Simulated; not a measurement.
# Au(110) + 3 layers Ag(110) / 4.0 Å vacuum / Au(110): current against voltage

Aim: the current through Au(110) + 3 layers Ag(110) / 4.0 Å vacuum / Au(110) against voltage, with the density solved under bias.

Calculated with an electronic-structure code; plane-wave DFT, PBE, PAW files; density and current solved under bias between two reservoirs (Landauer), atoms on ideal sites.

### 1. Starting point

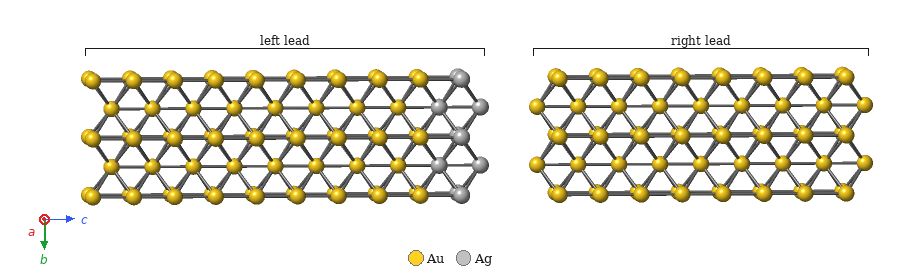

The starting structure, seen from the side, with the c axis across the page (gold yellow, silver light grey). 1×2×1 cells are drawn. Some periodic images of atoms are drawn too.

The cell holds 37 atoms: 34 Au and 3 Ag. Its edges and angles: a = 2.884 Å, b = 4.078 Å, c = 68.487 Å, α = 90.0°, β = 90.0°, γ = 90.0°. It derives from Au and Ag. Regions: left lead, 20 atoms (17 Au and 3 Ag); right lead, 17 atoms (17 Au). Vacuum lies along c.

### 2. The bias sweep

The density is solved on a 7×5 mesh with one point along the slab's normal, since vacuum closes the cell; the transmission takes a finer 14×10 mesh, because tunnelling weighs small parts of the zone. The current is taken at 300 K, and the energy step of 0.036 eV resolves that Fermi function; the density is filled with the wider smearing of 0.1 eV, which the coarser mesh needs. The outer part of each lead acts as a reservoir. Both signs of the bias are run because the two electrodes differ.

input.yaml reads:

```yaml
crystal:
  lattice:
    - [2.8837582304, 0.0, 0.0]
    - [0.0, 4.07825, 0.0]
    - [0.0, 0.0, 68.486890773]
  atoms:
    - { symbol: Au, position: [0.0, 0.0, 0.1022093414] }
    - { symbol: Au, position: [0.5, 0.5, 0.1232627006] }
    - { symbol: Au, position: [0.0, 0.0, 0.1443160599] }
    - { symbol: Au, position: [0.5, 0.5, 0.1653694191] }
    - { symbol: Au, position: [0.0, 0.0, 0.1864227784] }
    - { symbol: Au, position: [0.5, 0.5, 0.2074761376] }
    - { symbol: Au, position: [0.0, 0.0, 0.2285294969] }
    - { symbol: Au, position: [0.5, 0.5, 0.2495828561] }
    - { symbol: Au, position: [0.0, 0.0, 0.2706362154] }
    - { symbol: Au, position: [0.5, 0.5, 0.2916895746] }
    - { symbol: Au, position: [0.0, 0.0, 0.3127429339] }
    - { symbol: Au, position: [0.5, 0.5, 0.3337962931] }
    - { symbol: Au, position: [0.0, 0.0, 0.3548496524] }
    - { symbol: Au, position: [0.5, 0.5, 0.3759030116] }
    - { symbol: Au, position: [0.0, 0.0, 0.3969563709] }
    - { symbol: Au, position: [0.5, 0.5, 0.4180097301] }
    - { symbol: Au, position: [0.0, 0.0, 0.4390630894] }
    - { symbol: Ag, position: [0.5, 0.5, 0.4601781297] }
    - { symbol: Ag, position: [0.0, 0.0, 0.4813548512] }
    - { symbol: Ag, position: [0.5, 0.5, 0.5025315727] }
    - { symbol: Au, position: [0.5, 0.5, 0.5609369106] }
    - { symbol: Au, position: [0.0, 0.0, 0.5819902699] }
    - { symbol: Au, position: [0.5, 0.5, 0.6030436291] }
    - { symbol: Au, position: [0.0, 0.0, 0.6240969884] }
    - { symbol: Au, position: [0.5, 0.5, 0.6451503476] }
    - { symbol: Au, position: [0.0, 0.0, 0.6662037069] }
    - { symbol: Au, position: [0.5, 0.5, 0.6872570661] }
    - { symbol: Au, position: [0.0, 0.0, 0.7083104254] }
    - { symbol: Au, position: [0.5, 0.5, 0.7293637846] }
    - { symbol: Au, position: [0.0, 0.0, 0.7504171439] }
    - { symbol: Au, position: [0.5, 0.5, 0.7714705031] }
    - { symbol: Au, position: [0.0, 0.0, 0.7925238624] }
    - { symbol: Au, position: [0.5, 0.5, 0.8135772216] }
    - { symbol: Au, position: [0.0, 0.0, 0.8346305809] }
    - { symbol: Au, position: [0.5, 0.5, 0.8556839401] }
    - { symbol: Au, position: [0.0, 0.0, 0.8767372994] }
    - { symbol: Au, position: [0.5, 0.5, 0.8977906586] }
kpoints:
  mp_grid: { grid: [7, 5, 1] }
hamiltonian:
  xc: pbe
scf:
  occupations: { method: fermi_dirac, width: 0.1 }
  max_iter: 80
output:
  current_voltage:
    leads: [[7, 9], [27, 29]]
    bias: [0.5, -0.5, 1.0, -1.0]
    kmesh: [14, 10]
    de: 0.036
    electrode_ends: [19, 20]
  write_potential: true
  write_density: true
  volumetric_format: npy
  elf: true
```

Started as:

```sh
dft run input.yaml --threads 4 --pin off --max-ram 15360MiB --backend cpu --events-out ev --progress --plain --runs-dir out
```

Numbers of over 12 decimals in the logs are rounded to 6 here.

Log:

```text
Engine: dft, aarch64-unknown-linux-gnu
Pseudopotentials: kind: paw
Pseudopotential: Au, paw, valence charge 19, recommended cutoff 420 eV (normal), Au.paw
Pseudopotential: Ag, paw, valence charge 19, recommended cutoff 420 eV (normal), Ag.paw
Functional definition: PBE
  parameter kappa = 0.804
  parameter beta = 0.066725
  exchange = pbe_x(kappa = kappa, mu = beta*pi^2/3)
  correlation = pbe_c(beta = beta)
Crystal: 37 atoms, lattice volume = 805.453 Å³
Basis set: ecut = 420 eV, 15753 PW (Γ)
Bands: 422, of which v1, the nominal top of the filled ones, is band 352 counted from 1 (351 counted from 0)
Symmetry: 4 space group operations
Space group: Pmm2 (ITA 25), of the structure as read, at distance tolerance 9.3e-5 Å
k-points: 12 of 35
Non-local potential: Au, projectors of the file, l = 0: 3, l = 1: 2, l = 2: 2, l = 3: 1
Non-local potential: Ag, projectors of the file, l = 0: 3, l = 1: 2, l = 2: 2, l = 3: 1
PAW form: soft (Blöchl's): semilocal exchange-correlation on the pseudo side does not see the compensation charge
PAW one-centre angular grid: Au, 590 points (default); XC on 64 Gauss nodes
PAW one-centre angular grid: Ag, 590 points (default); XC on 64 Gauss nodes
Initial density: superposition of atomic densities (neutral atoms: chi_scale 0, normalization atom), corrected by the library's trained network
Initial wavefunctions: pseudopotential atomic-orbital guess
Functional: x = pbe(κ = 0.804, μ = 0.219515), c = pbe(β = 0.066725)
SCF iter   1: F=—  HF=-469845.980574 eV  |F-HF|=—  |Δ(HF+E_count)|=         —  Δρ=3.79e-3  dr2=9.96e0  ethr=1.77e-3  ⟨swp⟩=6.1  Hψ=18702  notcnv=0  defer=333
preconditioner: auto → LDOS  [metal: Δε(μ)=0.024 eV  Ē_g=10.033 eV  σ=0.100 eV  W_gap=0.06  n_scr=218 (ndim 8)  ℏωp=26.4 eV  f_vac=0.201  D(μ)=9.54/eV (n_scr^D=30)  β→1.0]
SCF iter   2: F=—  HF=-469845.831073 eV  |F-HF|=—  |Δ(HF+E_count)|=   1.50e-1  Δρ=1.40e-3  dr2=1.13e-1  ethr=1.42e-3  ⟨swp⟩=1.2  Hψ=5838  notcnv=0  defer=459
SCF iter   3: F=—  HF=-469845.827985 eV  |F-HF|=—  |Δ(HF+E_count)|=   3.09e-3  Δρ=6.89e-4  dr2=1.30e-2  ethr=1.61e-5  ⟨swp⟩=2.2  Hψ=6965  notcnv=0  defer=480
SCF iter   4: F=—  HF=-469845.826065 eV  |F-HF|=—  |Δ(HF+E_count)|=   1.92e-3  Δρ=2.16e-4  dr2=6.68e-4  ethr=1.84e-6  ⟨swp⟩=2.8  Hψ=8156  notcnv=0  defer=480
SCF iter   5: F=—  HF=-469845.825930 eV  |F-HF|=—  |Δ(HF+E_count)|=   1.35e-4  Δρ=4.29e-5  dr2=2.51e-5  ethr=9.50e-8  ⟨swp⟩=2.6  Hψ=8148  notcnv=0  defer=480
SCF iter   6: F=—  HF=-469845.826229 eV  |F-HF|=—  |Δ(HF+E_count)|=   2.98e-4  Δρ=1.54e-5  dr2=3.55e-6  ethr=3.56e-9  ⟨swp⟩=2.8  Hψ=8619  notcnv=0  defer=478
SCF iter   7: F=—  HF=-469845.826229 eV  |F-HF|=—  |Δ(HF+E_count)|=   1.09e-7  Δρ=4.18e-6  dr2=4.18e-7  ethr=5.06e-10  ⟨swp⟩=2.6  Hψ=7536  notcnv=0  defer=478
[...]
bias -1 V, iteration  6: dr2 4.26e-6 eV, mean Fermi level 14.9076 eV
bias -1 V, iteration  7: dr2 3.13e-7 eV, mean Fermi level 14.9075 eV
bias -1 V, iteration  8: dr2 4.17e-8 eV, mean Fermi level 14.9075 eV
transmission: 184 of 1824 steps passed
transmission: 365 of 1824 steps passed
[...]
transmission: 1920 of 1920 steps passed
WARN: The output density's exchange-correlation potential varies sharply where the density is thin. Do not read a vacuum level from v_tot or v_xc, or from such a field of the output density. On a cell that repeats whose density bears no net charge and no dipole along the vacuum's axis use v_es (v_loc + v_h of the components); under efield.dipole_correction with no amplitude use v_es + v_field, which holds any externa [...]
SCF converged after 8 iterations
Free energy (F): -469845.826229 eV
Harris-Foulkes:  -469845.826229 eV  (|F-HF|=9.43e-9)
Internal energy: -469845.517014 eV  (E = F + TS)
E sigma→0 (E₀):  -469845.671621 eV
Entropy (-TS):   -0.309215 eV (-8.357 meV/atom)
Fermi energy:    14.874297 eV
--- Per-component energies (eV) ---
  E_band       = -11550.568962
  E_kinetic    = 22157.803647
  E_local      = -1293717.937359  (includes V_loc(G=0)·N_el)
  E_nonlocal   = 2766.821348
  E_hartree    = 640419.946761
  E_xc         = -8308.985408
  E_vxc        = -10065.342536  (∫ρ·V_xc dr)
  E_paw        = -341737.677742  (= ΣΔE_a)
  E_vpaw       = -13531.785392  (= ΣTr[D̂ρ^β])
  E_aug_tail   = 0.051435  (compensation charges beyond the density's cutoff)
  E_ewald      = 508574.460306
  E_smearing   = -0.309215  (= −TS)
  E_closure    = -0.000000  (closes the sum)
  Σ components = -469845.826229   (vs F -469845.826229, Δ=0.00e0)
--- Band table (eV; the first three rows and the last of 12) ---
  k-point 0: bands = [... 348 lower, 13.2898, 13.5046, 13.8675, 14.1431, 14.5348, 14.8779, 15.2748, 15.7230, ... 66 higher]
  k-point 1: bands = [... 348 lower, 13.1887, 13.4184, 13.7903, 13.8946, 13.9655, 14.1431, 14.4424, 14.5894, ... 66 higher]
  k-point 2: bands = [... 348 lower, 13.0171, 13.0213, 13.0349, 13.1045, 13.1109, 13.1204, 13.1286, 13.1980, ... 66 higher]
  k-point 11: bands = [... 348 lower, 15.9716, 16.2460, 16.3372, 16.3982, 16.5724, 16.8687, 16.9202, 16.9896, ... 66 higher]
--- Current–voltage curve ---
  leads      : [7, 9] from 7.00 to 30.07 and [27, 29] from 38.42 to 61.49 Å, reservoirs outside 21.68 and 46.81
  electrodes : end at 34.42 and 38.42 Å
  density    : 441 bands, filled at a thermal energy of 1.000e-1 eV; current at 300 K
  bias (V)   current (A)   every other point   every other energy   edges, levels   drop (V)   electrons moved   misfit (meV)   iterations
        +0      0.0000e0            0.0000e0             0.0000e0        0.0000e0     +0.000            0.00e0           92.1   6
      +0.5     9.5134e-6           9.1651e-6            9.5146e-6      4.5183e-10     +0.419           1.20e-2           97.5   10
      -0.5    -9.9725e-6          -9.6939e-6           -9.9786e-6      2.6189e-10     -0.425          -1.18e-2           88.7   7
        +1     1.8564e-5           1.8301e-5            1.8563e-5      2.0928e-10     +0.848           2.42e-2          102.8   8
        -1    -1.9871e-5          -1.9491e-5           -1.9855e-5      3.4601e-10     -0.854          -2.35e-2           92.9   8
  At 0 V the conductance is 1.9843e-5 S, 1.6872e14 S/m².
```

Elapsed: 52 min, on 4 threads of Arm Neoverse V1, shared host; peak memory 8.8 GiB.

This step gave:

```
free energy                               : -469845.8262 eV
energy at zero smearing                   : -469845.6716 eV
Fermi energy                              : 14.87 eV
conductance at 0 V                        : 1.69e14 S/m²
conductance at 0 V per cell               : 0.2561 G₀
current at 0.5 V                          : 9.51e-6 A
voltage drop at 0.5 V                     : 0.4192 V
current at -0.5 V                         : -9.97e-6 A
voltage drop at -0.5 V                    : -0.4248 V
current at 1 V                            : 1.86e-5 A
voltage drop at 1 V                       : 0.8479 V
current at -1 V                           : -1.99e-5 A
voltage drop at -1 V                      : -0.8539 V
cell area                                 : 11.76 Å²
I/V at the lowest positive bias, per cell : 0.2456 G₀
```

Cell area 11.761 Å². The current through one cell, I by bias:

| bias (V) | current through one cell, I (μA) |
| --- | --- |
| -1.000 | -19.9 |
| -0.500 | -9.97 |
| 0.000 | 0 |
| 0.500 | 9.51 |
| 1.000 | 18.6 |

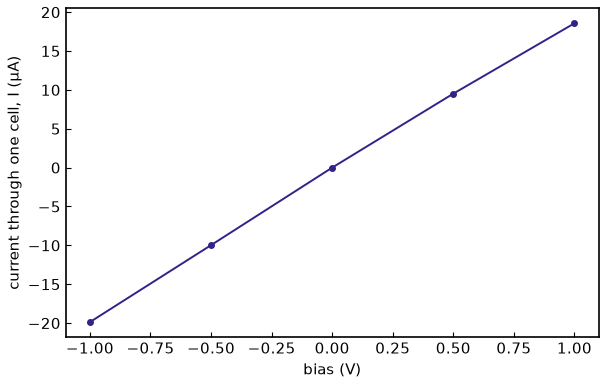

Current through one cell, I against bias.

Curves for up to five of the biases; the window between the two Fermi levels is ±V/2. The transmission per spin, zone mean by energy, zero at the mean Fermi level; read off at these points:

| energy (eV) | 0 V | 0.5 V | -0.5 V | 1 V | -1 V |
| --- | --- | --- | --- | --- | --- |
| -0.7 | - | - | - | 0.190 | 0.178 |
| -0.6 | - | - | - | 0.203 | 0.191 |
| -0.5 | - | 0.224 | 0.182 | 0.206 | 0.211 |
| -0.4 | - | 0.221 | 0.217 | 0.210 | 0.218 |
| -0.3 | - | 0.226 | 0.234 | 0.215 | 0.227 |
| -0.2 | 0.238 | 0.216 | 0.244 | 0.231 | 0.233 |
| -0.1 | 0.252 | 0.210 | 0.257 | 0.232 | 0.250 |
| 0.0 | 0.257 | 0.257 | 0.257 | 0.247 | 0.244 |
| 0.1 | 0.270 | 0.264 | 0.270 | 0.224 | 0.276 |
| 0.2 | 0.280 | 0.265 | 0.277 | 0.258 | 0.278 |
| 0.3 | - | 0.274 | 0.293 | 0.272 | 0.284 |
| 0.4 | - | 0.289 | 0.304 | 0.265 | 0.306 |
| 0.5 | - | 0.303 | 0.312 | 0.288 | 0.313 |
| 0.6 | - | - | - | 0.300 | 0.326 |
| 0.7 | - | - | - | 0.315 | 0.332 |

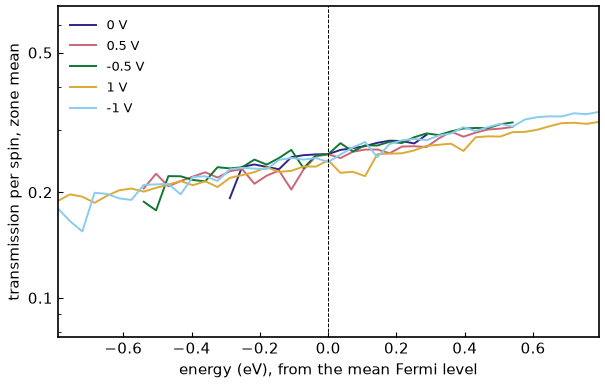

Transmission per spin, zone mean, plotted against energy.

Table of open channels of the leads at 0 V, zone mean by energy, zero at the Fermi level:

| energy (eV) | channels left | channels right |
| --- | --- | --- |
| -0.288 | 1.29 | 1.29 |
| -0.252 | 1.36 | 1.36 |
| -0.216 | 1.36 | 1.36 |
| -0.180 | 1.38 | 1.38 |
| -0.144 | 1.39 | 1.39 |
| -0.108 | 1.42 | 1.42 |
| -0.072 | 1.42 | 1.42 |
| -0.036 | 1.42 | 1.42 |
| 0.000 | 1.45 | 1.45 |
| 0.036 | 1.42 | 1.42 |
| 0.072 | 1.42 | 1.42 |
| 0.108 | 1.42 | 1.42 |
| 0.144 | 1.42 | 1.42 |
| 0.180 | 1.44 | 1.44 |
| 0.216 | 1.42 | 1.42 |
| 0.252 | 1.44 | 1.41 |
| 0.288 | 1.44 | 1.44 |

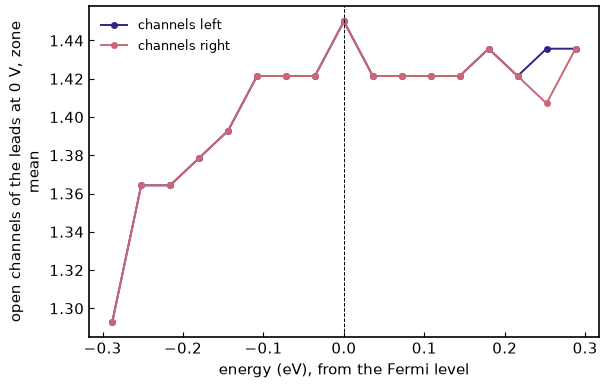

Open channels of the leads at 0 V, zone mean, plotted against energy.

The Hartree potential energy less that at 0 V, planar mean by z:

| z (Å) | 0.5 V (eV) | -0.5 V (eV) | 1 V (eV) | -1 V (eV) |
| --- | --- | --- | --- | --- |
| 0 | -0.0157 | 0.00939 | -0.0346 | 0.0144 |
| 5 | 0.201 | -0.204 | 0.398 | -0.411 |
| 10 | 0.230 | -0.231 | 0.458 | -0.466 |
| 15 | 0.215 | -0.218 | 0.429 | -0.442 |
| 20 | 0.200 | -0.204 | 0.402 | -0.411 |
| 25 | 0.195 | -0.199 | 0.396 | -0.398 |
| 30 | 0.193 | -0.191 | 0.396 | -0.380 |
| 35 | 0.175 | -0.154 | 0.362 | -0.292 |
| 40 | -0.206 | 0.216 | -0.413 | 0.440 |
| 45 | -0.220 | 0.222 | -0.445 | 0.446 |
| 50 | -0.228 | 0.228 | -0.462 | 0.456 |
| 55 | -0.248 | 0.243 | -0.500 | 0.482 |
| 60 | -0.258 | 0.256 | -0.519 | 0.510 |
| 65 | -0.169 | 0.161 | -0.339 | 0.318 |

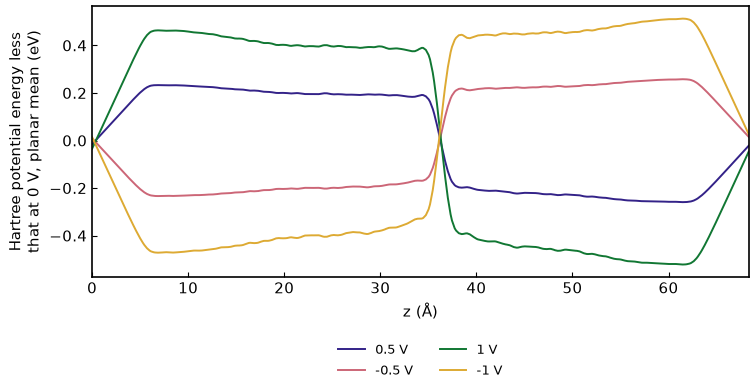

Hartree potential energy less that at 0 V, planar mean against z.

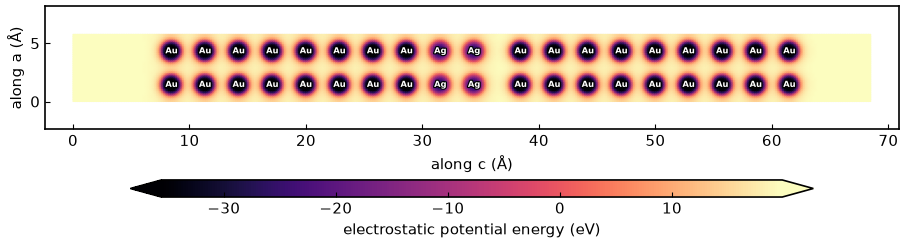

Electrostatic potential energy in the ca plane at fractional y = 0.500, with atoms of Au and Ag within 0.2 Å of it. With pseudopotentials it is smooth inside the atoms' cores, unlike the true potential.

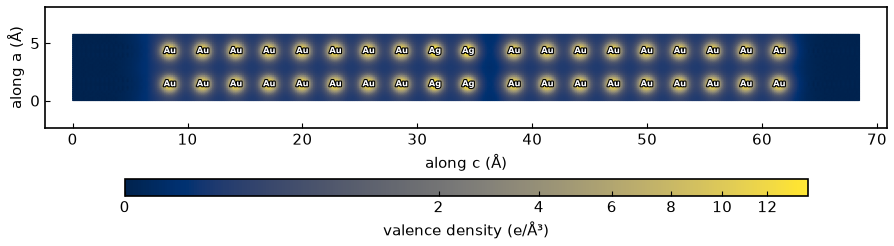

Valence density in the ca plane at fractional y = 0.500, with atoms of Au and Ag within 0.2 Å of it. It is the smooth field of the valence electrons, not physical close to the nuclei. The colour scale is stretched toward low values.

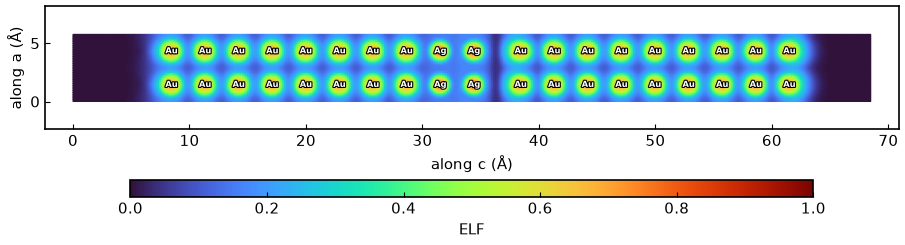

ELF in the ca plane at fractional y = 0.500, with atoms of Au and Ag within 0.2 Å of it. It is the smooth field of the valence electrons, not physical close to the nuclei.

The biased cycles converged, and the potential of a lead differs from one period to the next by at most 103 meV, more than the few hundredths of an eV wanted.

By hand: at 1 V the transmission averages 0.241 per spin between −V/2 and V/2, so I ≈ G0 T V = 7.748×10⁻⁵ S × 0.241 × 1 V = 1.9e-5 A, against 1.9e-5 A from the program's sum.

### 3. Differences of the sweep

This step: plane-wave DFT, PBE, PAW files; density and current solved under bias between two reservoirs (Landauer), differences of the sweep.

dI/dV by differences against bias:

| bias (V) | dI/dV by differences (G0 a cell) |
| --- | --- |
| -0.750 | 0.255 |
| -0.250 | 0.257 |
| 0.250 | 0.246 |
| 0.750 | 0.234 |

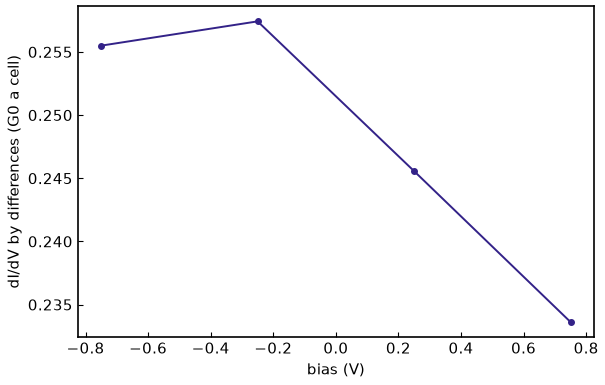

dI/dV by differences, plotted against bias.

Rectification, by row:

| \|V\| (V) | I(+V) / \|I(-V)\| |
| --- | --- |
| 0.5 | 0.954 |
| 1 | 0.9342 |

### 4. Summary of results

```
conductance at 0 V        : 1.7e14 S/m²
current density at -1 V   : -1.69e14 A/m²
current density at -0.5 V : -8.48e13 A/m²
current density at 0.5 V  : 8.09e13 A/m²
current density at 1 V    : 1.58e14 A/m²
voltage drop at 1 V       : 0.848 V
```

The junction passes 1.6e14 A/m² at 1 V and has a conductance of 1.7e14 S/m² at 0 V. With 0.26 G0 per surface cell the junction lies between tunnelling and contact. 84.8 % of the bias falls between the cuts in the two leads at 1 V, the rest at the reservoirs. From 0.5 to 1 V in size, I/V changes by a factor of 0.98 on the positive branch (near linear) and 1.00 on the negative one (near linear). At ±1 V the two directions differ by 7.0 % (6.5 % on the half mesh), too little to show a rectification. The leads' potential fails to repeat by up to 103 meV, more than the few hundredths of an eV wanted. On every other k-point the current differs by up to 3.7 % (at 0.5 V), a sign, though no proof, that the mesh serves. Spin-orbit coupling is left out, which matters for Au.

[Logs are printed without paths, hosts, clocks, repeated set-up lines and the standing remarks that a program may print on its own settings, such as how far it seeks lower states.]

[Hosts, paths, dates, database ids (printed as entryN), source tags and the programs' standing remarks are cut or masked in the printed files.]
